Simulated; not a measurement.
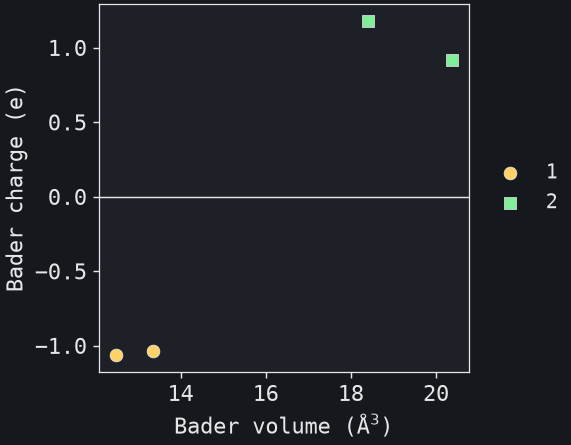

Bader charges of the atoms (positive: electrons lost), against the volumes of their basins.

System: SrO (amorphous cell), 4 atoms in the cell.

DFT with r2SCAN, PAW plane waves, no spin polarisation, 5×4×5 k mesh.

Which number is which element?

Answer. 1 is O; 2 is Sr. The Bader charges are Sr from +0.92 to +1.18 e and O −1.05 e.

The atoms aren't at rest in this cell (largest force 5.0 eV/Å), so the relaxed material can differ.

The run behind this (4 atoms in its input) took 25 s of wall time on 2 threads (processor not recorded). The program was a development build.
